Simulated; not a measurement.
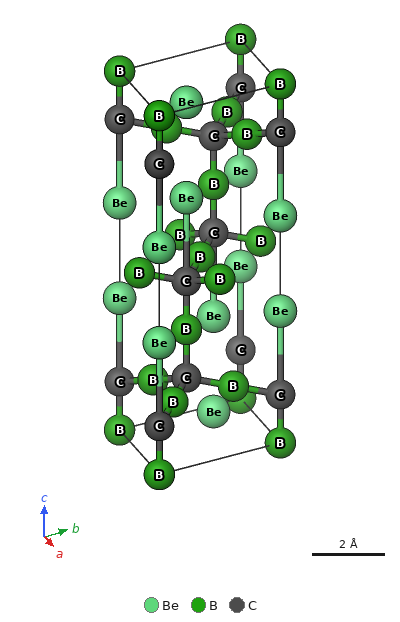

The starting structure (ball-and-stick view of the cell 3 times as large as that of the calculation, set on its symmetry axes, seen slightly off an axis). An atom can appear more than once, as a periodic image.

**Geometry relaxation of BeB2C (part 1 of 2)**

- system: BeB2C (R-3m, 8 atoms in the cell)
- method: DFT PBE, scalar-relativistic, plane waves, PAW, no spin polarisation

The structure was made by a generator, so it may or may not be a known phase.

Log
```
Engine: dft, aarch64-unknown-linux-gnu
Pseudopotentials: kind: paw
Pseudopotential: Be, paw, valence charge 2, recommended cutoff 420 eV (normal), Be.paw
Pseudopotential: B, paw, valence charge 3, recommended cutoff 420 eV (normal), B.paw
Pseudopotential: C, paw, valence charge 4, recommended cutoff 420 eV (normal), C.paw
Functional definition: PBE
  parameter kappa = 0.804
  parameter beta = 0.06672455060314922
  exchange = pbe_x(kappa = kappa, mu = beta*pi^2/3)
  correlation = pbe_c(beta = beta)
Crystal: 8 atoms, lattice volume = 65.573 Å³
Basis set: ecut = 420 eV, 1295 PW (Γ), exchange–correlation on 60×60×60 points (8 copies of the dense FFT grid, shifted against one another)
Bands: 20, of which v1, the nominal top of the filled ones, is band 12 counted from 1 (11 counted from 0)
Symmetry: 12 space group operations
Space group: R-3m (ITA 166), of the structure as read, at distance tolerance 4.0e-5 Å
k-points: 32 of 216
Non-local potential: Be, projectors of the file, l = 0: 2, l = 1: 2, l = 2: 1
Non-local potential: B, projectors of the file, l = 0: 2, l = 1: 2, l = 2: 1
Non-local potential: C, projectors of the file, l = 0: 2, l = 1: 2, l = 2: 1
PAW form: soft (Blöchl's): semilocal exchange-correlation on the pseudo side does not see the compensation charge
PAW one-centre angular grid: Be, 110 points (default); XC on 64 Gauss nodes
PAW one-centre angular grid: B, 110 points (default); XC on 64 Gauss nodes
PAW one-centre angular grid: C, 110 points (default); XC on 64 Gauss nodes
Initial density: superposition of atomic densities (neutral atoms: chi_scale 0, normalization atom), corrected by the library's trained network
Initial wavefunctions: pseudopotential atomic-orbital guess
Functional: x = pbe(κ = 0.804, μ = 0.2195149727645171), c = pbe(β = 0.06672455060314922)
SCF iter   1: F=—  HF=-1298.560782 eV  |F-HF|=—  |Δ(HF+E_count)|=         —  Δρ=1.53e-2  dr2=2.76e-1  ethr=1.77e-3  ⟨swp⟩=5.8  Hψ=3604  notcnv=0
preconditioner: auto → Kerker (q_TF=auto, 2.307 Å⁻¹)  [metal: Δε(μ)=0.054 eV  Ē_g=11.394 eV  σ=0.100 eV  W_gap=0.29  n_scr=14 (ndim 8)  ℏωp=22.5 eV  f_vac=0.000  D(μ)=1.83/eV (n_scr^D=14)]
SCF iter   2: F=—  HF=-1298.503026 eV  |F-HF|=—  |Δ(HF+E_count)|=   5.78e-2  Δρ=7.85e-3  dr2=7.48e-2  ethr=1.15e-3  ⟨swp⟩=1.7  Hψ=922  notcnv=0  defer=21
SCF iter   3: F=—  HF=-1298.486053 eV  |F-HF|=—  |Δ(HF+E_count)|=   1.70e-2  Δρ=1.11e-3  dr2=5.35e-4  ethr=3.12e-4  ⟨swp⟩=2.0  Hψ=861  notcnv=0  defer=44
SCF iter   4: F=—  HF=-1298.485998 eV  |F-HF|=—  |Δ(HF+E_count)|=   5.51e-5  Δρ=3.52e-4  dr2=8.79e-5  ethr=2.23e-6  ⟨swp⟩=2.3  Hψ=891  notcnv=0  defer=44
SCF iter   5: F=—  HF=-1298.486010 eV  |F-HF|=—  |Δ(HF+E_count)|=   1.17e-5  Δρ=5.64e-5  dr2=2.33e-6  ethr=3.66e-7  ⟨swp⟩=2.7  Hψ=858  notcnv=0  defer=58
SCF iter   6: F=-1298.486010 eV  HF=-1298.486010 eV  |F-HF|=3.40e-8  |Δ(HF+E_count)|=   2.54e-7  Δρ=1.03e-5  dr2=6.60e-8  ethr=4.17e-10  ⟨swp⟩=7.8  Hψ=3368  notcnv=0
SCF 1 converged in 6 iterations: F = -1298.486010 eV  dr2 = 6.60e-8
  greatest PAW one-centre occupation: 0.731 electrons in one spin orbital (limit 2), on the C atom at site 7 (counted from 0), in its partial waves of l = 0
relax step   1: F+E_penalty+E_count = -1298.48600960 eV  Δ(F+E_penalty+E_count) = +0.000e0 eV  max|allowed force component| = 1.485e0 eV/Å  Δτ_max = 0.0000 Å  P = +49.655 GPa  Ω = 65.573 Å³  (6 SCF iters, dr2 threshold 1.00e-7 eV, accepted)
Crystal: 8 atoms, lattice volume = 75.188 Å³
Basis set: ecut = 420 eV, 1465 PW (Γ), exchange–correlation on 60×60×60 points (8 copies of the dense FFT grid, shifted against one another)
Initial density: handed on by an earlier stage of this run
Initial wavefunctions: those handed on with the density
SCF iter   1: F=—  HF=-1300.855305 eV  |F-HF|=—  |Δ(HF+E_count)|=         —  Δρ=3.60e-2  dr2=1.61e0  ethr=3.10e-3  ⟨swp⟩=6.1  Hψ=3296  notcnv=0
preconditioner: auto → Kerker (q_TF=auto, 2.255 Å⁻¹)  [metal: Δε(μ)=0.067 eV  Ē_g=10.213 eV  σ=0.100 eV  W_gap=0.33  n_scr=14 (ndim 8)  ℏωp=21.0 eV  f_vac=0.000  D(μ)=2.39/eV (n_scr^D=14)]
SCF iter   2: F=—  HF=-1300.442793 eV  |F-HF|=—  |Δ(HF+E_count)|=   4.13e-1  Δρ=1.39e-2  dr2=2.69e-1  ethr=3.10e-3  ⟨swp⟩=2.4  Hψ=1345  notcnv=0  defer=45
SCF iter   3: F=—  HF=-1300.367203 eV  |F-HF|=—  |Δ(HF+E_count)|=   7.56e-2  Δρ=3.25e-3  dr2=5.79e-3  ethr=1.12e-3  ⟨swp⟩=2.0  Hψ=1079  notcnv=0  defer=69
SCF iter   4: F=—  HF=-1300.367065 eV  |F-HF|=—  |Δ(HF+E_count)|=   1.38e-4  Δρ=5.96e-4  dr2=2.73e-4  ethr=2.41e-5  ⟨swp⟩=2.3  Hψ=1182  notcnv=0  defer=65
SCF iter   5: F=—  HF=-1300.367007 eV  |F-HF|=—  |Δ(HF+E_count)|=   5.84e-5  Δρ=1.42e-4  dr2=1.49e-5  ethr=1.14e-6  ⟨swp⟩=2.5  Hψ=948  notcnv=0  defer=65
SCF iter   6: F=-1300.367006 eV  HF=-1300.367006 eV  |F-HF|=1.90e-7  |Δ(HF+E_count)|=   8.95e-7  Δρ=2.50e-5  dr2=4.94e-7  ethr=3.33e-9  ⟨swp⟩=8.1  Hψ=3649  notcnv=0
SCF 2 converged in 6 iterations: F = -1300.367006 eV  dr2 = 4.94e-7
[... from here on the iterations of each SCF are left out, up to the last one ...]
relax step   2: F+E_penalty+E_count = -1300.36700567 eV  Δ(F+E_penalty+E_count) = -1.881e0 eV  max|allowed force component| = 7.251e-1 eV/Å  Δτ_max = 0.0119 Å  P = +15.457 GPa  Ω = 75.188 Å³  energy of the carried Pulay correction = -1.596e-2 eV  (6 SCF iters, dr2 threshold 8.00e-7 eV, accepted)
Crystal: 8 atoms, lattice volume = 80.369 Å³
Basis set: ecut = 420 eV, 1603 PW (Γ), exchange–correlation on 60×60×60 points (8 copies of the dense FFT grid, shifted against one another)
preconditioner: auto → Kerker (q_TF=auto, 2.231 Å⁻¹)  [metal: Δε(μ)=0.016 eV  Ē_g=9.973 eV  σ=0.100 eV  W_gap=0.09  n_scr=14 (ndim 8)  ℏωp=20.3 eV  f_vac=0.000  D(μ)=4.42/eV (n_scr^D=50)]
SCF 3 converged in 6 iterations: F = -1300.731447 eV  dr2 = 7.02e-8
relax step   3: F+E_penalty+E_count = -1300.73144746 eV  Δ(F+E_penalty+E_count) = -3.644e-1 eV  max|allowed force component| = 2.676e-1 eV/Å  Δτ_max = 0.1163 Å  P = +2.923 GPa  Ω = 80.369 Å³  energy of the carried Pulay correction = -2.370e-2 eV  (6 SCF iters, dr2 threshold 8.00e-7 eV, accepted)
Crystal: 8 atoms, lattice volume = 82.168 Å³
Basis set: ecut = 420 eV, 1615 PW (Γ), exchange–correlation on 60×60×60 points (8 copies of the dense FFT grid, shifted against one another)
preconditioner: auto → Kerker (q_TF=auto, 2.222 Å⁻¹)  [metal: Δε(μ)=0.057 eV  Ē_g=9.904 eV  σ=0.100 eV  W_gap=0.31  n_scr=14 (ndim 8)  ℏωp=20.1 eV  f_vac=0.000  D(μ)=3.37/eV (n_scr^D=26)]
SCF 4 converged in 6 iterations: F = -1300.826318 eV  dr2 = 3.33e-7
relax step   4: F+E_penalty+E_count = -1300.82631774 eV  Δ(F+E_penalty+E_count) = -9.487e-2 eV  max|allowed force component| = 4.604e-2 eV/Å  Δτ_max = 0.1993 Å  P = +0.018 GPa  Ω = 82.168 Å³  energy of the carried Pulay correction = -2.626e-2 eV  (6 SCF iters, dr2 threshold 8.00e-7 eV, accepted)
Crystal: 8 atoms, lattice volume = 82.164 Å³
preconditioner: auto → Kerker (q_TF=auto, 2.222 Å⁻¹)  [metal: Δε(μ)=0.041 eV  Ē_g=9.963 eV  σ=0.100 eV  W_gap=0.22  n_scr=14 (ndim 8)  ℏωp=20.1 eV  f_vac=0.000  D(μ)=3.95/eV (n_scr^D=32)]
SCF 5 converged in 4 iterations: F = -1300.829208 eV  dr2 = 6.52e-7
relax step   5: F+E_penalty+E_count = -1300.82920761 eV  Δ(F+E_penalty+E_count) = -2.890e-3 eV  max|allowed force component| = 3.194e-2 eV/Å  Δτ_max = 0.0054 Å  P = -0.250 GPa  Ω = 82.164 Å³  energy of the carried Pulay correction = -2.626e-2 eV  (4 SCF iters, dr2 threshold 8.00e-7 eV, accepted)
Crystal: 8 atoms, lattice volume = 81.277 Å³
Basis set: ecut = 420 eV, 1613 PW (Γ), exchange–correlation on 60×60×60 points (8 copies of the dense FFT grid, shifted against one another)
preconditioner: auto → Kerker (q_TF=auto, 2.226 Å⁻¹)  [metal: Δε(μ)=0.007 eV  Ē_g=9.996 eV  σ=0.100 eV  W_gap=0.04  n_scr=14 (ndim 8)  ℏωp=20.2 eV  f_vac=0.000  D(μ)=2.65/eV (n_scr^D=20)]
SCF 6 converged in 6 iterations: F = -1300.857398 eV  dr2 = 8.44e-8
relax step   6: F+E_penalty+E_count = -1300.85739788 eV  Δ(F+E_penalty+E_count) = -2.819e-2 eV  max|allowed force component| = 6.536e-1 eV/Å  Δτ_max = 0.0589 Å  P = -2.071 GPa  Ω = 81.277 Å³  energy of the carried Pulay correction = -2.500e-2 eV  (6 SCF iters, dr2 threshold 8.00e-7 eV, accepted)
Crystal: 8 atoms, lattice volume = 79.431 Å³
Basis set: ecut = 420 eV, 1565 PW (Γ), exchange–correlation on 60×60×60 points (8 copies of the dense FFT grid, shifted against one another)
preconditioner: auto → Kerker (q_TF=auto, 2.235 Å⁻¹)  [metal: Δε(μ)=0.018 eV  Ē_g=10.162 eV  σ=0.100 eV  W_gap=0.10  n_scr=14 (ndim 8)  ℏωp=20.4 eV  f_vac=0.000  D(μ)=1.67/eV (n_scr^D=14)]
SCF 7 converged in 6 iterations: F = -1301.051675 eV  dr2 = 7.59e-8
relax step   7: F+E_penalty+E_count = -1301.05167529 eV  Δ(F+E_penalty+E_count) = -1.943e-1 eV  max|allowed force component| = 1.391e0 eV/Å  Δτ_max = 0.0666 Å  P = -4.076 GPa  Ω = 79.431 Å³  energy of the carried Pulay correction = -2.234e-2 eV  (6 SCF iters, dr2 threshold 8.00e-7 eV, accepted)
Crystal: 8 atoms, lattice volume = 76.719 Å³
Basis set: ecut = 420 eV, 1517 PW (Γ), exchange–correlation on 60×60×60 points (8 copies of the dense FFT grid, shifted against one another)
preconditioner: auto → Kerker (q_TF=auto, 2.248 Å⁻¹)  [metal: Δε(μ)=0.090 eV  Ē_g=10.471 eV  σ=0.100 eV  W_gap=0.45  n_scr=14 (ndim 8)  ℏωp=20.8 eV  f_vac=0.000  D(μ)=1.99/eV (n_scr^D=14)]
SCF 8 converged in 6 iterations: F = -1301.535988 eV  dr2 = 1.07e-7
relax step   8: F+E_penalty+E_count = -1301.53598832 eV  Δ(F+E_penalty+E_count) = -4.843e-1 eV  max|allowed force component| = 1.926e0 eV/Å  Δτ_max = 0.0817 Å  P = -5.806 GPa  Ω = 76.719 Å³  energy of the carried Pulay correction = -1.831e-2 eV  (6 SCF iters, dr2 threshold 8.00e-7 eV, accepted)
Crystal: 8 atoms, lattice volume = 73.586 Å³
Basis set: ecut = 420 eV, 1413 PW (Γ), exchange–correlation on 60×60×60 points (8 copies of the dense FFT grid, shifted against one another)
preconditioner: auto → Kerker (q_TF=auto, 2.264 Å⁻¹)  [metal: Δε(μ)=0.063 eV  Ē_g=10.881 eV  σ=0.100 eV  W_gap=0.33  n_scr=14 (ndim 8)  ℏωp=21.2 eV  f_vac=0.000  D(μ)=2.36/eV (n_scr^D=20)]
SCF 9 converged in 6 iterations: F = -1302.142032 eV  dr2 = 1.08e-7
relax step   9: F+E_penalty+E_count = -1302.14203165 eV  Δ(F+E_penalty+E_count) = -6.060e-1 eV  max|allowed force component| = 1.617e0 eV/Å  Δτ_max = 0.0899 Å  P = -5.409 GPa  Ω = 73.586 Å³  energy of the carried Pulay correction = -1.346e-2 eV  (6 SCF iters, dr2 threshold 8.00e-7 eV, accepted)
Crystal: 8 atoms, lattice volume = 69.417 Å³
Basis set: ecut = 420 eV, 1359 PW (Γ), exchange–correlation on 60×60×60 points (8 copies of the dense FFT grid, shifted against one another)
preconditioner: auto → Kerker (q_TF=auto, 2.286 Å⁻¹)  [metal: Δε(μ)=0.055 eV  Ē_g=11.402 eV  σ=0.100 eV  W_gap=0.30  n_scr=14 (ndim 8)  ℏωp=21.8 eV  f_vac=0.000  D(μ)=1.75/eV (n_scr^D=12)]
SCF 10 converged in 6 iterations: F = -1302.312279 eV  dr2 = 7.68e-8
relax step  10: F+E_penalty+E_count = -1302.31227926 eV  Δ(F+E_penalty+E_count) = -1.702e-1 eV  max|allowed force component| = 1.279e0 eV/Å  Δτ_max = 0.1062 Å  P = +1.358 GPa  Ω = 69.417 Å³  energy of the carried Pulay correction = -6.654e-3 eV  (6 SCF iters, dr2 threshold 8.00e-7 eV, accepted)
Crystal: 8 atoms, lattice volume = 66.820 Å³
Basis set: ecut = 420 eV, 1305 PW (Γ), exchange–correlation on 60×60×60 points (8 copies of the dense FFT grid, shifted against one another)
preconditioner: auto → Kerker (q_TF=auto, 2.300 Å⁻¹)  [metal: Δε(μ)=0.011 eV  Ē_g=11.313 eV  σ=0.100 eV  W_gap=0.06  n_scr=14 (ndim 8)  ℏωp=22.3 eV  f_vac=0.000  D(μ)=2.16/eV (n_scr^D=20)]
SCF 11 converged in 6 iterations: F = -1302.125716 eV  dr2 = 2.77e-7
relax step  11: F+E_penalty+E_count = -1302.12571610 eV  Δ(F+E_penalty+E_count) = +1.866e-1 eV  max|allowed force component| = 1.815e0 eV/Å  Δτ_max = 0.1762 Å  P = +6.721 GPa  Ω = 66.820 Å³  energy of the carried Pulay correction = -2.200e-3 eV  (6 SCF iters, dr2 threshold 8.00e-7 eV, rejected (line search))
Crystal: 8 atoms, lattice volume = 69.645 Å³
Basis set: ecut = 420 eV, 1341 PW (Γ), exchange–correlation on 60×60×60 points (8 copies of the dense FFT grid, shifted against one another)
preconditioner: auto → Kerker (q_TF=auto, 2.284 Å⁻¹)  [metal: Δε(μ)=0.078 eV  Ē_g=11.233 eV  σ=0.100 eV  W_gap=0.41  n_scr=14 (ndim 8)  ℏωp=21.8 eV  f_vac=0.000  D(μ)=2.38/eV (n_scr^D=20)]
SCF 12 converged in 7 iterations: F = -1302.408510 eV  dr2 = 2.82e-9
relax step  12: F+E_penalty+E_count = -1302.40850997 eV  Δ(F+E_penalty+E_count) = -9.623e-2 eV  max|allowed force component| = 8.246e-2 eV/Å  Δτ_max = 0.0674 Å  P = -0.121 GPa  Ω = 69.645 Å³  energy of the carried Pulay correction = -7.037e-3 eV  (7 SCF iters, accepted)
Crystal: 8 atoms, lattice volume = 69.538 Å³
preconditioner: auto → Kerker (q_TF=auto, 2.285 Å⁻¹)  [metal: Δε(μ)=0.080 eV  Ē_g=11.252 eV  σ=0.100 eV  W_gap=0.41  n_scr=14 (ndim 8)  ℏωp=21.8 eV  f_vac=0.000  D(μ)=2.39/eV (n_scr^D=20)]
SCF 13 converged in 4 iterations: F = -1302.409084 eV  dr2 = 1.74e-7
relax step  13: F+E_penalty+E_count = -1302.40908414 eV  Δ(F+E_penalty+E_count) = -5.742e-4 eV  max|allowed force component| = 2.221e-2 eV/Å  Δτ_max = 0.0048 Å  P = +0.153 GPa  Ω = 69.538 Å³  energy of the carried Pulay correction = -6.858e-3 eV  (4 SCF iters, dr2 threshold 6.32e-7 eV, accepted)
Initial wavefunctions: pseudopotential atomic-orbital guess (no wavefunctions were taken with the density)
preconditioner: auto → Kerker (q_TF=auto, 2.285 Å⁻¹)  [metal: Δε(μ)=0.080 eV  Ē_g=11.247 eV  σ=0.100 eV  W_gap=0.41  n_scr=14 (ndim 8)  ℏωp=21.8 eV  f_vac=0.000  D(μ)=2.41/eV (n_scr^D=20)]
SCF 14 converged in 5 iterations: F = -1302.479792 eV  dr2 = 4.80e-10
relax step  14: F+E_penalty+E_count = -1302.47979222 eV  Δ(F+E_penalty+E_count) = -7.071e-2 eV  max|allowed force component| = 2.080e-2 eV/Å  Δτ_max = 0.0000 Å  P = +1.061 GPa  Ω = 69.538 Å³  stress off target by 1.79e0 GPa  SCF on the basis re-selected at this cell (its energy is not comparable with the rows above)  (5 SCF iters)
basis re-selected at this cell: Δ(F+E_penalty+E_count) = -7.071e-2 eV, ΔP = +0.909 GPa vs the last step (what re-selecting the basis moved, of the pressure what is left beyond the Pulay correction that the steps carried, after the strain that the cell walked since its last selection, with what the two solves' SCF thresholds leave and, on support functions, any second-order correction that the steps lacked; it is no measure of the basis error at this ecutwfc). This SCF's stress stands 1.79e0 GPa from its target on what of the cell is left free (relax.cell.stress_tol is 4.00e-1 GPa) and its largest allowed force component is 2.08e-2 eV/Å (relax.f_tol is 4.00e-2 eV/Å): not within both, so this SCF does not close the relaxation
Crystal: 8 atoms, lattice volume = 69.963 Å³
Basis set: ecut = 420 eV, 1365 PW (Γ), exchange–correlation on 60×60×60 points (8 copies of the dense FFT grid, shifted against one another)
preconditioner: auto → Kerker (q_TF=auto, 2.283 Å⁻¹)  [metal: Δε(μ)=0.089 eV  Ē_g=11.199 eV  σ=0.100 eV  W_gap=0.45  n_scr=14 (ndim 8)  ℏωp=21.7 eV  f_vac=0.000  D(μ)=2.50/eV (n_scr^D=20)]
SCF 15 converged in 4 iterations: F = -1302.481923 eV  dr2 = 6.81e-7
  greatest PAW one-centre occupation: 0.671 electrons in one spin orbital (limit 2), on the C atom at site 7 (counted from 0), in its partial waves of l = 0
relax step  15: F+E_penalty+E_count = -1302.48192311 eV  Δ(F+E_penalty+E_count) = -2.131e-3 eV  max|allowed force component| = 1.093e-2 eV/Å  Δτ_max = 0.0006 Å  P = -0.018 GPa  Ω = 69.963 Å³  energy of the carried Pulay correction = -8.049e-4 eV  (4 SCF iters, dr2 threshold 8.00e-7 eV, accepted)
iter 1 solved again at ethr=9.95e-6 eV; its pass at ethr=3.10e-3 eV (dr2=2.39e-3 eV) is discarded
SCF iter   1: F=—  HF=-1302.482563 eV  |F-HF|=—  |Δ(HF+E_count)|=         —  Δρ=4.38e-5  dr2=7.21e-7  ethr=9.95e-6  ⟨swp⟩=2.1  Hψ=4791  notcnv=0
eigensolver tolerance schedule: the retry pair's looser diagonalisation over-reported the residual by 3311.21 of it (diagonalisation noise at an unbounded share of the residual, at the tolerance the schedule requests for it); recorded, not acted on — ethr = c·dr2/N_el stays at c = 1.0e-1
preconditioner: auto → Kerker (q_TF=auto, 2.283 Å⁻¹)  [metal: Δε(μ)=0.090 eV  Ē_g=11.210 eV  σ=0.100 eV  W_gap=0.46  n_scr=14 (ndim 8)  ℏωp=21.7 eV  f_vac=0.000  D(μ)=2.48/eV (n_scr^D=20)]
SCF iter   2: F=—  HF=-1302.482686 eV  |F-HF|=—  |Δ(HF+E_count)|=   1.23e-4  Δρ=2.55e-5  dr2=3.11e-7  ethr=3.00e-9  ⟨swp⟩=3.0  Hψ=1147  notcnv=0
SCF iter   3: F=—  HF=-1302.482686 eV  |F-HF|=—  |Δ(HF+E_count)|=   7.75e-8  Δρ=3.62e-6  dr2=1.26e-8  ethr=1.30e-9  ⟨swp⟩=2.8  Hψ=1033  notcnv=0
SCF iter   4: F=-1302.482686 eV  HF=-1302.482686 eV  |F-HF|=1.28e-10  |Δ(HF+E_count)|=  7.64e-10  Δρ=1.20e-6  dr2=7.92e-10  ethr=2.13e-11  ⟨swp⟩=5.2  Hψ=2572  notcnv=0
SCF 16 converged in 4 iterations: F = -1302.482686 eV  dr2 = 7.92e-10
relax step  16: F+E_penalty+E_count = -1302.48268578 eV  Δ(F+E_penalty+E_count) = -7.627e-4 eV  max|allowed force component| = 1.102e-2 eV/Å  Δτ_max = 0.0000 Å  P = -0.015 GPa  Ω = 69.963 Å³  stress off target by 9.96e-2 GPa  SCF on the basis re-selected at this cell (its energy is not comparable with the rows above)  (4 SCF iters)
```

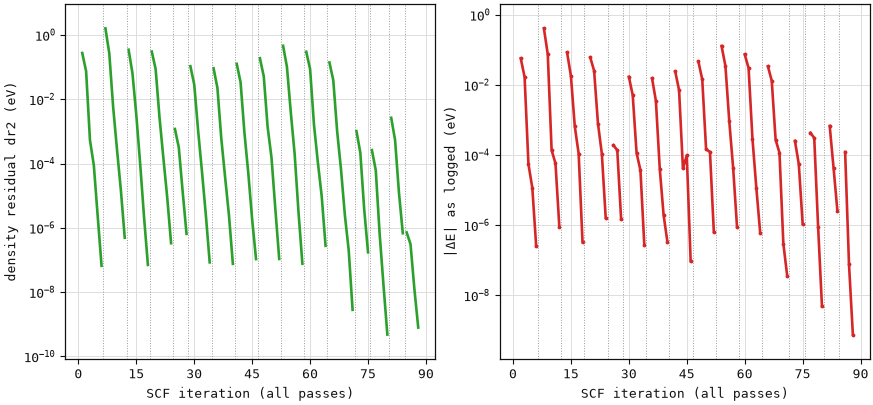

Convergence of the self-consistent field: density residual dr2 and size of the energy change against the SCF iteration. The dotted lines part the SCF passes of the relaxation: geometry steps, rejected trials and re-solves on a re-selected basis. The 16 passes take 4 to 7 iterations each, 88 in all.

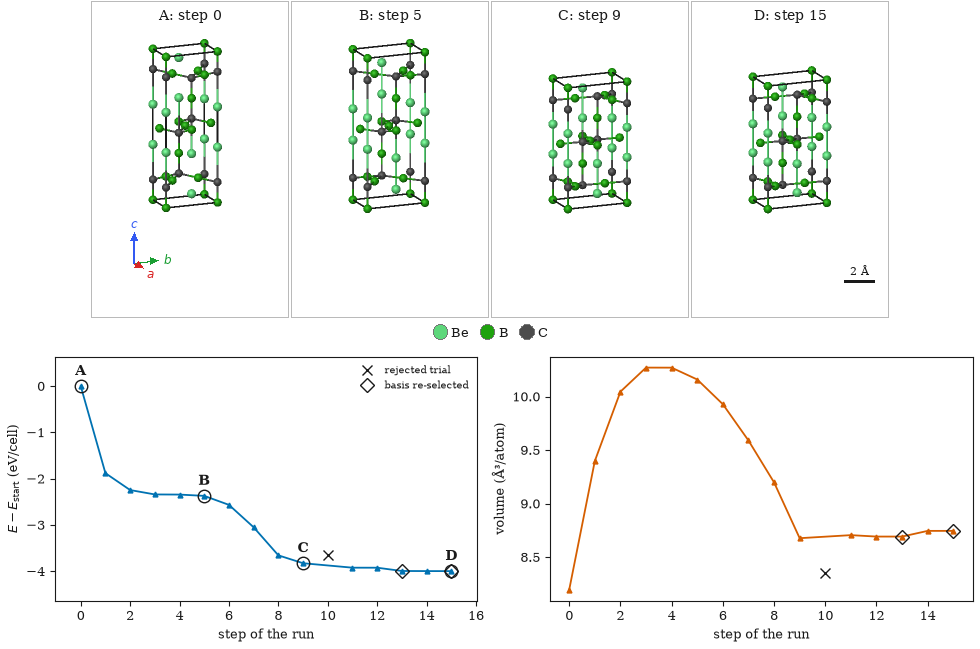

Frames of the relaxation (ball-and-stick view of the cell 3 times as large as that of the calculation, set on its symmetry axes, seen slightly off an axis) above the curves, on which the letters mark them (the first geometry is step 0 here and step 1 in the log).

Time and hardware: the PBE cell relaxation behind this (8 atoms in its input) took 94 s (wall time) on one thread of Arm Neoverse N1, with a peak memory of 0.34 GiB. Launch command: `dft run input.yaml --threads 1 --pin off --max-ram 2560MiB --backend cpu --events-out ev --progress --plain --runs-dir out`. The host was shared, and the program was a development build.
